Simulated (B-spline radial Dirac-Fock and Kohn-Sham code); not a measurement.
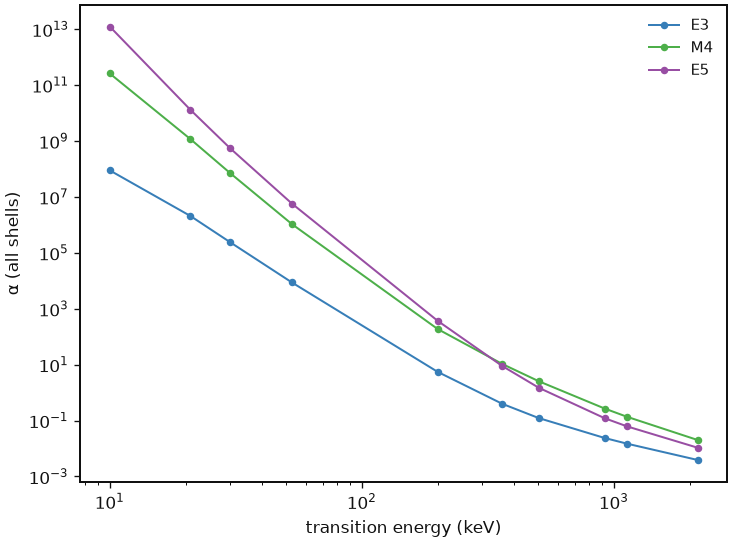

Total internal conversion coefficients against transition energy, at the marked points and joined by straight lines (also across edges). The total sums all shells and leaves out internal pair formation. Species: radon (Z = 86). Method: a Dirac–Hartree–Slater potential of the neutral atom, no hole, surface-current nucleus (computed with a radial B-spline solver).

How do the multipoles rank at 504 keV?

Answer. M4 (2.53), E5 (1.48), E3 (0.122).

Above what energy does an E3 transition emit more photons than conversion electrons?

Answer. Between 200 and 361 keV, where α drops through 1.
